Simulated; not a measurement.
**NiS2 monolayer (2H): from the cell to its phonons**

Task: relax NiS2 monolayer (2H), then find its harmonic phonons.

Calculated with an electronic-structure code; DFT PBE, scalar-relativistic, plane waves, PAW.

## (1) The structure

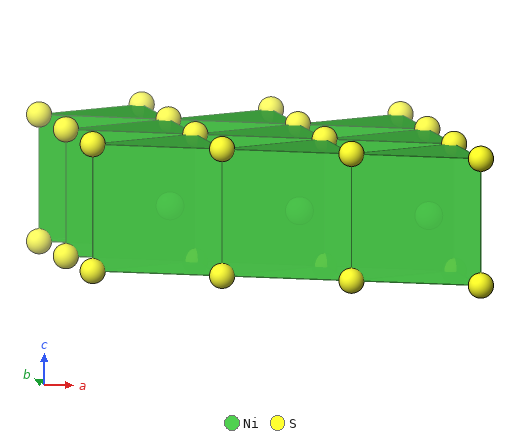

The cell as given, slightly off an axis (nickel green, sulfur yellow). 3×3×1 cells are drawn. Some periodic images of atoms are drawn too.

The cell holds 3 atoms: 1 Ni and 2 S. Its edges and angles: a = 3.320 Å, b = 3.320 Å, c = 20.000 Å, α = 90.0°, β = 90.0°, γ = 120.0°. Vacuum lies along c.

## (2) Rough relaxation

A rough relaxation comes first, because large forces or stress need no tight tolerances yet.

The program solves this slab on a cell height of its own, 30.0 Å, in place of the one typed.

File input.yaml:

```yaml
crystal:
  lattice:
    - [3.32, 0.0, 0.0]
    - [-1.66, 2.8752, 0.0]
    - [0.0, 0.0, 20.0]
  atoms:
    - { symbol: Ni, position: [0.333333, 0.666667, 0.5] }
    - { symbol: S, position: [0.666667, 0.333333, 0.5775] }
    - { symbol: S, position: [0.666667, 0.333333, 0.4225] }
  periodic: [true, true, false]
kpoints:
  mp_grid: { grid: [9, 9, 1] }
hamiltonian:
  xc: pbe
scf:
  occupations: { method: gaussian, width: 0.1 }
output:
  forces: true
  stress: true
  eigenvalues: true
relax:
  adjacent_minimum: "off"
  f_tol: 0.05
  max_steps: 80
  cell: { stress_2d_tol: 0.02 }
```

Run with:

```
$ dft run input.yaml --threads 4 --pin off --max-ram 14336MiB --backend cpu --events-out ev --progress --plain --runs-dir out
```

Numbers of over 12 decimals in the logs are rounded to 6 here.

Log:

```text
[...]
F+E_penalty+E_count = -7644.02952527 eV   max|allowed force component| = 7.934e-4 eV/Å   (the final SCF, on the basis selected at the relaxed cell)
  cell:  # Å, volume = 324.4998 Å³
    - [3.534120, 0, 0]
    - [-1.767060, 3.060638, 0]
    - [0, 0, 30.0]
  atoms:
    - { symbol: Ni, position: [0.333333, 0.666667, 0.333333] }
    - { symbol: S, position: [0.666667, 0.333333, 0.368735] }
    - { symbol: S, position: [0.666667, 0.333333, 0.297932] }
[key lines of the parts left out:]
SCF converged after 7 iterations
Free energy (F): -7644.029525 eV
Fermi energy:    -3.751605 eV
P = ½ c Tr σ = 0.0047 N/m
```

It took 23 s on 4 threads of Arm Neoverse V2, shared host; peak memory 0.57 GiB; 83 s of CPU time.

This run has no spin polarisation, although Ni can carry a moment.

Step by step:

```
step  energy less that of the first step (eV)  largest force component (eV/Å)  volume (Å³)
   1                                   0.0000                          2.0230       286.37
   2                                  -0.6286                          0.9763       279.52
   3                                  -0.7927                          0.3218       282.36
   4                                  -0.8722                          0.0260       296.14
   5                                  -0.8632                          1.7500       325.31
   6                                  -0.9256                          0.2787       309.94
   7                                  -0.9535                          0.0348       321.97
   8                                  -0.9541                          0.0065       324.28
   9                                  -0.9541                          0.0000       324.04
 10*                                  -0.9561                          0.0009       324.04
  11                                  -0.9561                          0.0008       324.50
 12*                                  -0.9561                          0.0008       324.50
```

Relaxation steps marked * repeat the geometry before them on a plane-wave basis chosen anew for their cell, so energy and pressure can jump there. Relaxation step 5 was tried and not accepted.

Forces are held to the 12 operations that the run works with; a distortion that breaks them can't arise in this run.

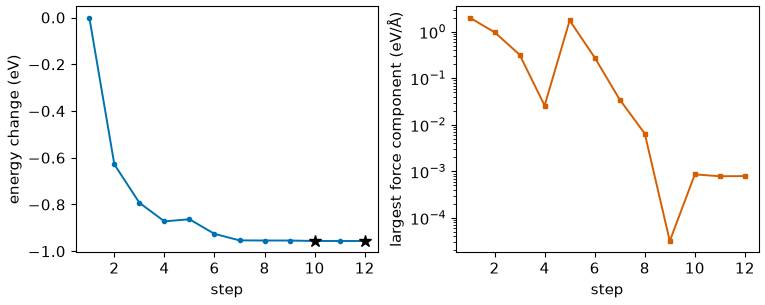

Energy and largest force along the relaxation. Stars mark steps on a basis chosen anew.

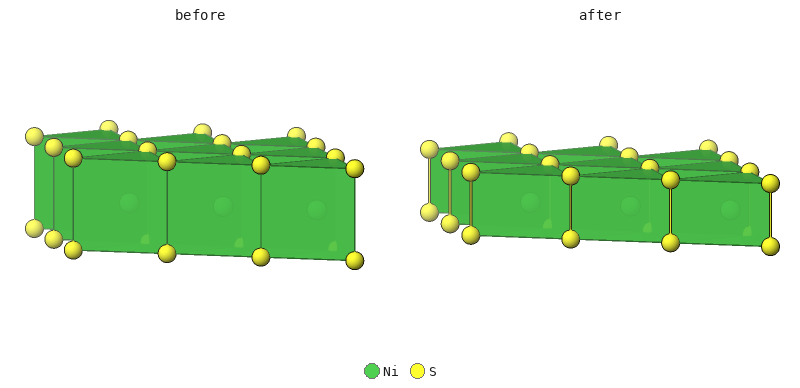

The structure before and after the relaxation, drawn at the same scale.

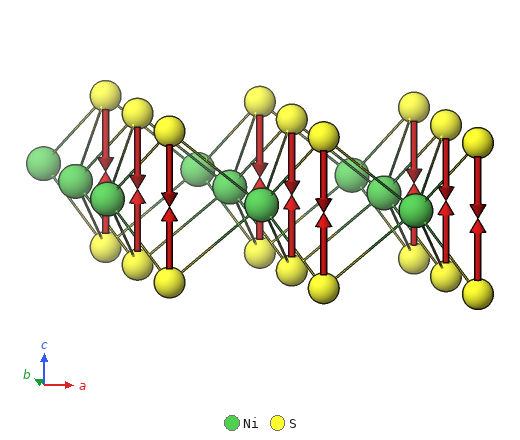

Displacements in the relaxation, exaggerated, measured against the changing cell; the longest in the cell stands for 0.49 Å. 3×3×1 cells are drawn.

```
cell as run  before  after  change
      a (Å)   3.320  3.534  +6.4 %
      b (Å)   3.320  3.534  +6.4 %
```

The atoms that moved most (Å, along periodic axes as changes of fractional coordinates times the final cell, across vacuum about the mean position):

```
atom     dx     dy      dz  length
  S2  0.000  0.000  -0.488   0.488
  S3  0.000  0.000   0.488   0.488
```

The relaxed structure:

```xyz
3
Lattice="3.5341 0.0000 0.0000 -1.7671 3.0606 0.0000 0.0000 0.0000 30.0000" Properties=species:S:1:pos:R:3
Ni    0.0000    2.0404   10.0000
S     1.7671    1.0202   11.0620
S     1.7671    1.0202    8.9380
```

This step gave:

```yaml
gap_on_the_k_mesh: 0 eV
area_per_atom: 3.606 Å²
```

The relaxation ends with a largest force component of 7.9e-4 eV/Å.

## (3) Bringing the structure to rest

Harmonic phonons are second derivatives at a point where the forces vanish, and they are wanted at zero stress, so atoms and cell are relaxed first.

File input.yaml:

```yaml
crystal:
  lattice:
    - [3.5341199052, 0.0, 0.0]
    - [-1.7670599526, 3.0606376179, 0.0]
    - [0.0, 0.0, 30.0]
  atoms:
    - { symbol: Ni, position: [0.3333333333, 0.6666666667, 0.3333333333] }
    - { symbol: S, position: [0.6666666667, 0.3333333333, 0.3687349436] }
    - { symbol: S, position: [0.6666666667, 0.3333333333, 0.2979317231] }
  periodic: [true, true, false]
kpoints:
  mp_grid: { grid: [15, 15, 1] }
hamiltonian:
  xc: pbe
scf:
  occupations: { method: gaussian, width: 0.1 }
output:
  forces: true
  stress: true
  eigenvalues: true
  write_density: true
  write_potential: true
  elf: true
  volumetric_format: npy
relax:
  adjacent_minimum: "off"
  f_tol: 0.005
  max_steps: 80
  cell: { stress_2d_tol: 0.02 }
```

Log:

```text
[...]
Crystal: 3 atoms, lattice volume = 324.500 Å³
Basis set: ecut = 420 eV, 6299 PW (Γ), exchange–correlation on 48×48×432 points (8 copies of the dense FFT grid, shifted against one another)
Bands: 19, of which v1, the nominal top of the filled ones, is band 15 counted from 1 (14 counted from 0)
Symmetry: 12 space group operations
[...]
k-points: 27 of 225 (time reversal used)
[...]
SCF iter   1: F=—  HF=-7644.059526 eV  |F-HF|=—  |Δ(HF+E_count)|=         —  Δρ=1.11e-2  dr2=3.72e-1  ethr=1.77e-3  ⟨swp⟩=12.0  Hψ=4074  notcnv=0
[...]
SCF iter   8: F=-7644.027809 eV  HF=-7644.027809 eV  |F-HF|=1.33e-9  |Δ(HF+E_count)|=   3.59e-8  Δρ=2.78e-6  dr2=1.33e-8  ethr=3.33e-10  ⟨swp⟩=19.1  Hψ=5570  notcnv=0
SCF 1 converged in 8 iterations: F = -7644.027809 eV  dr2 = 1.33e-8
[...]
relax step   1: F+E_penalty+E_count = -7644.02780866 eV  Δ(F+E_penalty+E_count) = +0.000e0 eV  max|allowed force component| = 2.056e-3 eV/Å  Δτ_max = 0.0000 Å  P = +0.021 N/m  Ω = 324.500 Å³  fix = [c, alpha, beta]  reactions: c +0.000 N/m  (8 SCF iters, dr2 threshold 1.00e-7 eV, accepted)
Crystal: 3 atoms, lattice volume = 324.560 Å³
[...]
SCF iter   6: F=-7644.027810 eV  HF=-7644.027810 eV  |F-HF|=1.63e-8  |Δ(HF+E_count)|=   7.15e-9  Δρ=1.24e-7  dr2=2.24e-11  ethr=2.41e-12  ⟨swp⟩=11.0  Hψ=3914  notcnv=0
SCF 2 converged in 6 iterations: F = -7644.027810 eV  dr2 = 2.24e-11
relax step   2: F+E_penalty+E_count = -7644.02780989 eV  Δ(F+E_penalty+E_count) = -1.224e-6 eV  max|allowed force component| = 1.692e-3 eV/Å  Δτ_max = 0.0001 Å  P = +0.014 N/m  Ω = 324.560 Å³  energy of the carried Pulay correction = -1.316e-6 eV  fix = [c, alpha, beta]  reactions: c +0.000 N/m  (6 SCF iters, dr2 threshold 7.23e-10 eV, accepted)
[...]
SCF iter   8: F=-7644.027811 eV  HF=-7644.027811 eV  |F-HF|=2.64e-11  |Δ(HF+E_count)|=  4.64e-11  Δρ=1.34e-8  dr2=3.40e-13  ethr=1.00e-12  ⟨swp⟩=11.1  Hψ=4137  notcnv=0
SCF 3 converged in 8 iterations: F = -7644.027811 eV  dr2 = 3.40e-13
relax step   3: F+E_penalty+E_count = -7644.02781110 eV  Δ(F+E_penalty+E_count) = -1.212e-6 eV  max|allowed force component| = 1.691e-3 eV/Å  Δτ_max = 0.0000 Å  P = +0.014 N/m  Ω = 324.560 Å³  fix = [c, alpha, beta]  reactions: c +0.000 N/m  stress off target by 1.38e-2 N/m on what of the cell is left free  SCF on the basis re-selected at this cell (its energy is not comparable with the rows above)  (8 SCF iters)
[...]
SCF converged after 8 iterations
Free energy (F): -7644.027811 eV
[...]
Internal energy: -7644.022409 eV  (E = F + TS)
E sigma→0 (E₀):  -7644.025110 eV
Entropy (-TS):   -0.005402 eV (-1.801 meV/atom)
Fermi energy:    -3.772530 eV
[...]
--- Forces (eV/Å), atoms counted from 1 ---
  atom   1  Ni     0.00000000     0.00000000     0.00000000
  atom   2  S      0.00000000    -0.00000000    -0.00169101
  atom   3  S      0.00000000    -0.00000000     0.00169101
  max |Σ_I F_I| component: 2.31e-17 eV/Å
--- 2D stress c σ (N/m, compression-positive) ---
        0.013762       0.000000      -0.000000
       -0.000000       0.013762      -0.000000
       -0.000000      -0.000000       0.000000
  P = ½ c Tr σ = 0.0138 N/m
--- Band table (eV; the first three rows and the last of 27) ---
  k-point 0: bands = [... 11 lower, -5.5532, -3.7798, -3.7798, -3.6374, -3.6374, -3.5736, -1.6861, -0.3847]
  k-point 1: bands = [... 11 lower, -5.5783, -3.9855, -3.8702, -3.8430, -3.6110, -3.4684, -1.3897, -0.3209]
  k-point 2: bands = [... 11 lower, -5.6585, -4.3881, -4.2428, -4.1081, -3.5405, -3.2886, -0.7768, -0.1335]
  k-point 26: bands = [... 11 lower, -6.2861, -6.2645, -6.0429, -5.1171, -3.7409, -1.7554, 1.5801, 2.0982]
--- Relaxed structure (2 steps of the walk, 2 accepted, 1 SCFs on fresh bases) ---
[...]
cell:  # Å, volume = 324.5602 Å³
    - [3.534449, 0.0, 0]
    - [-1.767224, 3.060922, 0]
    - [0, 0, 30.0]
  atoms:
    - { symbol: Ni, position: [0.333333, 0.666667, 0.333333] }
    - { symbol: S, position: [0.666667, 0.333333, 0.368732] }
    - { symbol: S, position: [0.666667, 0.333333, 0.297935] }
```

Wall time 13 s (4 threads); peak memory 0.65 GiB.

Little changed from the start: no atom moved by 0.005 Å and no cell edge by 0.1 %.

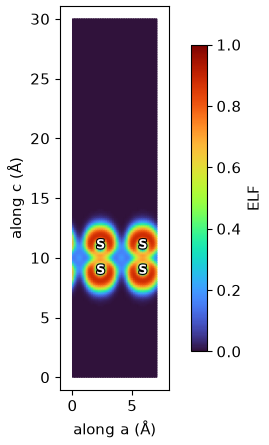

ELF in the ac plane at fractional y = 0.333, with atoms of S within 0.2 Å of it. It is the smooth field of the valence electrons, not physical close to the nuclei.

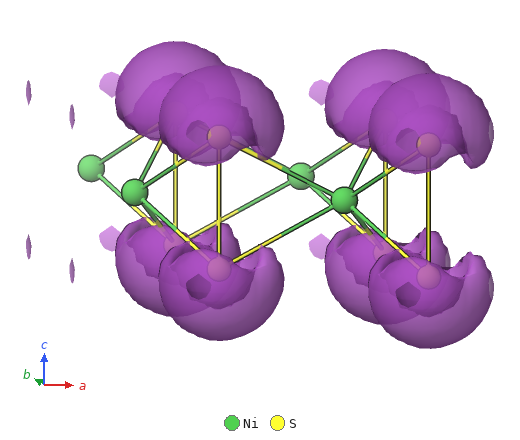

Surface of ELF = 0.82. 2×2×1 cells are drawn.

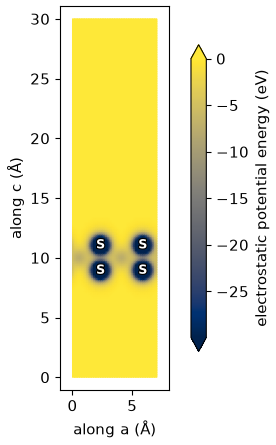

Electrostatic potential energy in the ac plane at fractional y = 0.333, with atoms of S within 0.2 Å of it. With pseudopotentials it is smooth inside the atoms' cores, unlike the true potential.

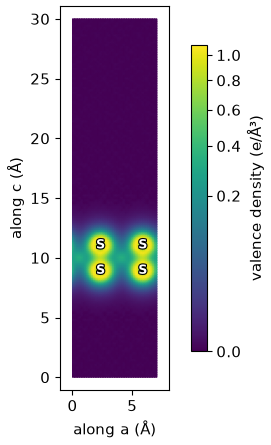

Valence density in the ac plane at fractional y = 0.333, with atoms of S within 0.2 Å of it. It is the smooth field of the valence electrons, not physical close to the nuclei. The colour scale is stretched toward low values.

## (4) Tight relaxation

Phonons need a cell at rest on their own settings, so the relaxation is repeated with tight tolerances on forces and stress on the k mesh and occupations of the first response run.

input.yaml, the sections that differ from step 3:

```yaml
crystal:
  lattice:
    - [3.5344488403, 0.0, 0.0]
    - [-1.7672244201, 3.0609224841, 0.0]
    - [0.0, 0.0, 30.0]
  atoms:
    - { symbol: Ni, position: [0.3333333333, 0.6666666667, 0.3333333333] }
    - { symbol: S, position: [0.6666666667, 0.3333333333, 0.3687317535] }
    - { symbol: S, position: [0.6666666667, 0.3333333333, 0.2979349132] }
  periodic: [true, true, false]
kpoints:
  mp_grid: { grid: [18, 18, 1] }
scf:
  occupations: { method: methfessel_paxton, width: 0.2 }
relax:
  adjacent_minimum: "off"
  f_tol: 0.001
  max_steps: 60
  cell: { stress_2d_tol: 0.002 }
# hamiltonian, output: as in step 3
```

Log:

```text
[...]
Crystal: 3 atoms, lattice volume = 324.560 Å³
Basis set: ecut = 420 eV, 6299 PW (Γ), exchange–correlation on 48×48×432 points (8 copies of the dense FFT grid, shifted against one another)
Bands: 19, of which v1, the nominal top of the filled ones, is band 15 counted from 1 (14 counted from 0)
Symmetry: 12 space group operations
[...]
--- Relaxed structure (3 steps of the walk, 3 accepted, 1 SCFs on fresh bases) ---
[...]
cell:  # Å, volume = 324.5195 Å³
    - [3.534227, -2.8865735629916182e-11, 0.0]
    - [-1.767114, 3.060731, 0.0]
    - [0.0, 0.0, 30.0]
  atoms:
    - { symbol: Ni, position: [0.333333, 0.666667, 0.333333] }
    - { symbol: S, position: [0.666667, 0.333333, 0.368710] }
    - { symbol: S, position: [0.666667, 0.333333, 0.297957] }
[key lines of the parts left out:]
SCF converged after 10 iterations
Free energy (F): -7644.021422 eV
Fermi energy:    -3.742285 eV
P = ½ c Tr σ = 0.0013 N/m
```

It took 24 s on 4 threads; peak memory 0.69 GiB.

Little changed from the start: no atom moved by 0.005 Å and no cell edge by 0.1 %.

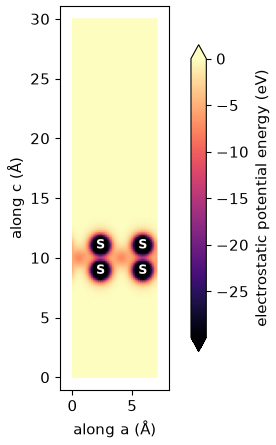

Electrostatic potential energy in the ac plane at fractional y = 0.333, with atoms of S within 0.2 Å of it. With pseudopotentials it is smooth inside the atoms' cores, unlike the true potential.

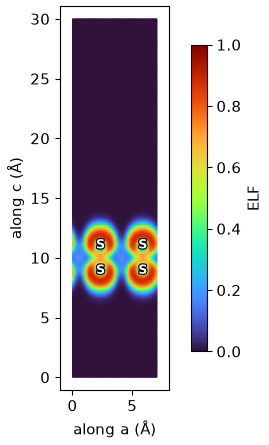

ELF in the ac plane at fractional y = 0.333, with atoms of S within 0.2 Å of it. It is the smooth field of the valence electrons, not physical close to the nuclei.

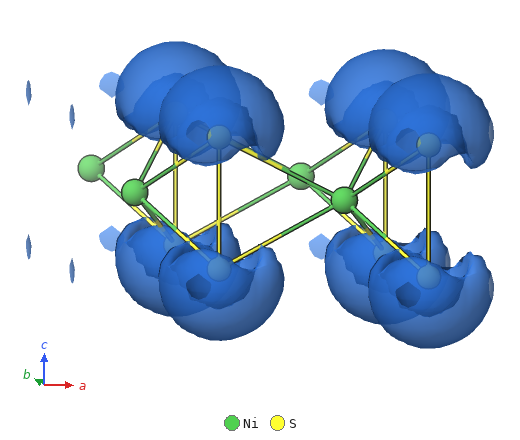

Surface of ELF = 0.82. 2×2×1 cells are drawn.

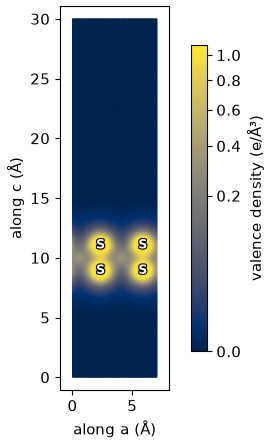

Valence density in the ac plane at fractional y = 0.333, with atoms of S within 0.2 Å of it. It is the smooth field of the valence electrons, not physical close to the nuclei. The colour scale is stretched toward low values.

The largest force component left is 0.018 meV/Å, within the tolerances set.

## (5) Modes at Γ

The zone centre comes first: it holds the modes that light can see, as far as symmetry allows. No field response is asked, since the mesh shows no gap.

input.yaml, the sections that differ from step 4:

```yaml
crystal:
  lattice:
    - [3.5342272788, 0.0, 0.0]
    - [-1.7671136394, 3.0607306062, 0.0]
    - [0.0, 0.0, 30.0]
  atoms:
    - { symbol: Ni, position: [0.3333333333, 0.6666666667, 0.3333333333] }
    - { symbol: S, position: [0.6666666667, 0.3333333333, 0.3687095023] }
    - { symbol: S, position: [0.6666666667, 0.3333333333, 0.2979571644] }
  periodic: [true, true, false]
output:
  eigenvalues: true
phonons:
  method: dfpt
# kpoints, hamiltonian, scf: as in step 4
# relax: removed
```

Log:

```text
[...]
Crystal: 3 atoms, lattice volume = 324.520 Å³
Basis set: ecut = 420 eV, 6299 PW (Γ), exchange–correlation on 48×48×432 points (8 copies of the dense FFT grid, shifted against one another)
Bands: 19, of which v1, the nominal top of the filled ones, is band 15 counted from 1 (14 counted from 0)
Symmetry: 12 space group operations
k-points: 91 of 324 (irreducible under 2 space group operations, time reversal used)
[...]
SCF iter   1: F=—  HF=-7644.055174 eV  |F-HF|=—  |Δ(HF+E_count)|=         —  Δρ=1.13e-2  dr2=3.85e-1  ethr=1.77e-3  ⟨swp⟩=10.8  Hψ=13255  notcnv=0
[...]
SCF iter  12: F=-7644.021422 eV  HF=-7644.021422 eV  |F-HF|=0.00e0  |Δ(HF+E_count)|=  2.46e-11  S|Δr|=    0.00e0  Δρ=1.39e-8  dr2=4.65e-13  ethr=1.00e-12  ⟨swp⟩=12.0  Hψ=12554  notcnv=0
SCF 1 converged in 12 iterations: F = -7644.021422 eV  dr2 = 4.65e-13
[...]
DFPT response loops at Γ: preconditioner auto → none (partly filled bands, converged f_vac=0.807); β = 0.50; Broyden in place of MSR1
SCF converged after 12 iterations
[...]
Free energy (F): -7644.021422 eV
[...]
Internal energy: -7644.030800 eV  (E = F + TS)
E sigma→0 (E₀):  -7644.023766 eV
Entropy (-TS):   0.009379 eV (3.126 meV/atom)
Fermi energy:    -3.742285 eV
[...]
--- Band table (eV; the first three rows and the last of 91) ---
  k-point 0: bands = [... 11 lower, -5.5400, -3.7664, -3.7664, -3.6286, -3.6286, -3.5642, -1.6819, -0.3774]
  k-point 1: bands = [... 11 lower, -5.5573, -3.9154, -3.8299, -3.7826, -3.6100, -3.4815, -1.4689, -0.3331]
  k-point 2: bands = [... 11 lower, -5.6120, -4.2355, -4.0875, -4.0032, -3.5587, -3.3480, -0.9855, -0.2017]
  k-point 90: bands = [... 11 lower, -6.2883, -5.9864, -5.7404, -5.0732, -3.6070, -1.9376, 1.1740, 2.1494]
--- Phonons (Γ-DFPT): 4 representative perturbations + reference, on 91 of 324 k-points (Σ response iterations 25) ---
  k mesh reduced under 2 symmetry operations, with k and −k counted as one. Each operation leaves every solved perturbation unchanged. A smaller set is not used because it would not reduce the number of displacements times k-points to solve
  ASR residual: 4.587e-5 → 0.000e0 eV/Å²; symmetrization residual: 4.592e-6 eV/Å²
  ASR residual per site (eV/Å²): 4.59e-5 2.78e-5 2.78e-5
  Γ frequencies (cm⁻¹): 0.00 0.00 0.00 115.53 159.34 159.34 165.81 165.81 433.87
  non-analytic LO–TO correction: not included (Born effective charges unavailable; polar crystals: no LO–TO splitting at Γ)
```

Run time: 83 s. Hardware: 4 threads; peak memory 2.1 GiB; 5.4 min of CPU time.

This step gave:

```
sum-rule residual before enforcement                    : 4.59e-5 eV/Å²
point group                                             : -6m2
highest optical mode at the zone centre (no LO-TO term) : 433.9 cm⁻¹
lowest optical zone-centre mode                         : 115.5 cm⁻¹
```

Patterns of degenerate modes are one choice out of their space. The modes at Γ (shares of kinetic energy by element, %):

```
mode  frequency (cm⁻¹)  symmetry  Ni %  S %
   1               0.0  acoustic    48   52
   2               0.0  acoustic    48   52
   3               0.0  acoustic    48   52
   4             115.5      A2''    52   48
   5             159.3        E'    52   48
   6             159.3        E'    52   48
   7             165.8       E''     0  100
   8             165.8       E''     0  100
   9             433.9       A1'     0  100
```

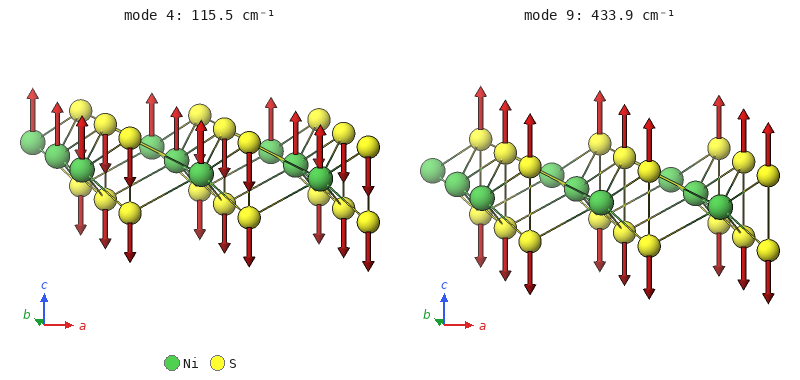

Displacement patterns of modes 4 and 9 at Γ; arrows are exaggerated. 3×3×1 cells are drawn.

Before it was imposed, the acoustic sum rule was missed by 4.6e-5 eV/Å². Small misses are needed for a sound result but don't prove that mesh and cutoff are converged. The lowest optical mode is real, 116 cm⁻¹.

(Part 1 of 2 ends here.)

[Logs are printed without paths, hosts, clocks, repeated set-up lines and the standing remarks that a program may print on its own settings, such as how far it seeks lower states.]

[Hosts, paths, dates, database ids (printed as entryN), source tags and the programs' standing remarks are cut or masked in the printed files.]
